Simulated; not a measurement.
# Bond angles in 74SiO₂–15ZnO–11Na₂O (mol %) glass

A 74SiO₂–15ZnO–11Na₂O (mol %) glass at 2.61 g/cm³. 77 atoms were held at 4000 K as a melt, then quenched to 300 K at 50 K/ps, with the pair potential of Pedone and co-workers (2006). After that cell and atoms were relaxed with RPBE, which took the density from 2.74 to 2.61 g/cm³.

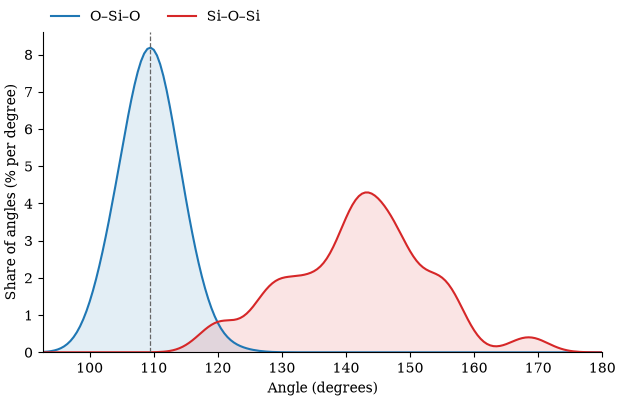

The O–Si–O angles average 109.4° with a standard deviation of 3.9°; every Si atom has four neighbours, and a regular tetrahedron has 109.5° (dashed). The Si–O–Si angles average 141.9° with a standard deviation of 10.7°. The order is thus within the units; the joints between them vary far more. The curves are smoothed by 3°.

Unless a measurement is named, the values are calculated.

The run (cell relaxation, RPBE, Na6Zn4Si20O47, 77 atoms, k-mesh 1×1×1, cutoff 420 eV) took 2.4 min on 4 threads of Intel Xeon Platinum 8488C (Sapphire Rapids), shared host.
